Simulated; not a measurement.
**C2H9GaS: one change and its effect**

System: C2H9GaS, SMILES [CH3][GaH-]([CH3])[SH2+].
Method of run A: RKS PBE0-D4/def2-TZVPP.

The geometry comes from this level: PBE0-D4/def2-TZVP. Text and figures count atoms from 1; the logs count them from 0 in places.

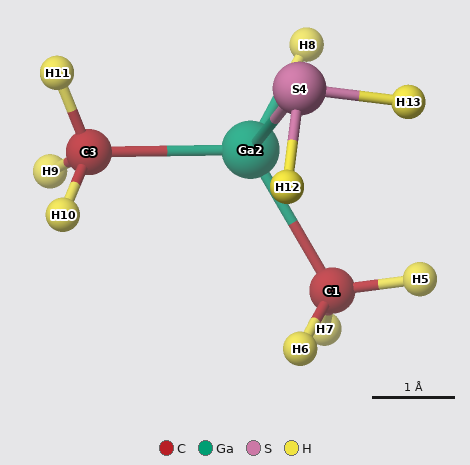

Figure 1. The input geometry (ball-and-stick view, seen at a tilt; atoms are numbered from 1 in the order of the input). Sticks mark near contacts. Bond lengths as drawn: C–Ga 1.98 to 1.99 Å, C–H 1.09 Å, Ga–H 1.58 Å, Ga–S 2.66 Å and H–S 1.34 Å.

## Input, run A
```yaml
crystal:
  periodic: [false, false, false]
  atoms:
    - {symbol: C, position_ang: [-0.504569, 1.600537, -0.566335]}
    - {symbol: Ga, position_ang: [-0.160222, -0.353161, -0.669572]}
    - {symbol: C, position_ang: [1.673158, -1.033325, -0.336092]}
    - {symbol: S, position_ang: [-1.188454, -1.039933, 1.686637]}
    - {symbol: H, position_ang: [-1.566708, 1.829677, -0.451918]}
    - {symbol: H, position_ang: [0.043566, 2.067777, 0.256066]}
    - {symbol: H, position_ang: [-0.169383, 2.079975, -1.491309]}
    - {symbol: H, position_ang: [-1.187050, -1.260914, -1.465178]}
    - {symbol: H, position_ang: [2.278554, -0.903163, -1.238317]}
    - {symbol: H, position_ang: [2.171967, -0.488324, 0.469342]}
    - {symbol: H, position_ang: [1.678365, -2.097800, -0.092273]}
    - {symbol: H, position_ang: [-0.685249, -0.021611, 2.404299]}
    - {symbol: H, position_ang: [-2.363574, -0.414434, 1.509449]}
basis:
  gaussian: {orbitals: def2-TZVPP}
hamiltonian: {xc: pbe0, dispersion: d4}
output: {orbitals: {seedname: orbitals}}
```

Hardware: 4 CPU threads, shared host.

## Output (run A)
```
Functional definition: PBE0
  parameter a = 0.25
  parameter kappa = 0.804
  parameter beta = 0.06672455060314922
  exchange = (1 - a)*pbe_x(kappa = kappa, mu = beta*pi^2/3) + a*exact_x
  correlation = pbe_c(beta = beta)
1619 factors; their error is unknown
mean field evaluation 1: about -65410.1459 eV, gradient 7.4e1 eV
mean field evaluation 2: about -65404.0324 eV, gradient 8.6e1 eV
mean field evaluation 4: about -65421.9651 eV, gradient 3.5e0 eV
mean field evaluation 8: about -65421.9788 eV, gradient 4.4e-2 eV
mean field evaluation 16: about -65422.1667 eV, gradient 4.7e-5 eV
mean field -65422.16669238 eV, -2404.2202812077 hartree, gradient 4.7e-5 eV, S^2 0.000000; 0 other end points of the search recorded, 0 dependent functions left out
reference -65422.16672889 eV, -2404.2202825495 hartree; 34, 34 occupied and 244, 244 virtual orbitals, 1619 factors
Total energy: -65422.40370058 eV, -2404.2289910984 hartree
```

The input of run B differs as follows (lines with − go, lines with + come):
```diff
-  gaussian: {orbitals: def2-TZVPP}
+  gaussian: {orbitals: def2-SVP}
```

How does run B compare with run A?

The total energy of run B is 299.2 kcal/mol higher, which measures the change of settings and not a stability. The HOMO goes from −7.21 to −7.14 eV. The LUMO goes from −0.31 to 0.17 eV. The basis functions go from 278 to 123.

## Output (run B)
```
Functional definition: PBE0
  parameter a = 0.25
  parameter kappa = 0.804
  parameter beta = 0.06672455060314922
  exchange = (1 - a)*pbe_x(kappa = kappa, mu = beta*pi^2/3) + a*exact_x
  correlation = pbe_c(beta = beta)
1242 factors; integrals over basis functions are off by at most 1.2e-3 eV
mean field evaluation 1: about -65399.6678 eV, gradient 6.3e1 eV
mean field evaluation 2: about -65395.6999 eV, gradient 7.2e1 eV
mean field evaluation 4: about -65409.0586 eV, gradient 2.0e0 eV
mean field evaluation 8: about -65409.1941 eV, gradient 1.5e-1 eV
mean field evaluation 16: about -65409.1942 eV, gradient 4.1e-5 eV
mean field -65409.19416114 eV, -2403.7435494776 hartree, gradient 4.1e-5 eV, S^2 0.000000; 0 other end points of the search recorded, 0 dependent functions left out
reference -65409.19419156 eV, -2403.7435505956 hartree; 34, 34 occupied and 89, 89 virtual orbitals, 1242 factors
Total energy: -65409.43116325 eV, -2403.7522591445 hartree
```

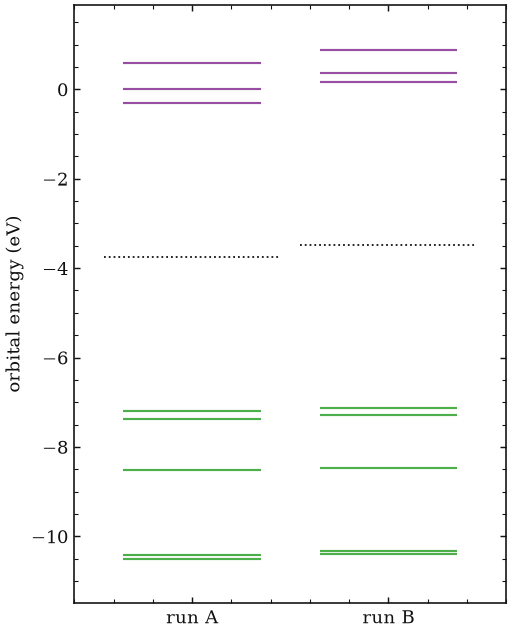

Figure 2. The five highest filled and three lowest empty orbital energies of the two runs; the dotted lines part filled from empty levels. The HOMO–LUMO gap is 6.90 eV in run A and 7.31 eV in run B.

## The two runs side by side

| quantity | run A | run B |
| --- | --- | --- |
| outcome | converged | converged |
| total energy (hartree) | −2404.228991 | −2403.752259 |
| HOMO (eV) | −7.21 | −7.14 |
| LUMO (eV) | −0.31 | 0.17 |
| basis functions | 278 | 123 |
| wall time (shared host) | 7 s | 2.7 s |
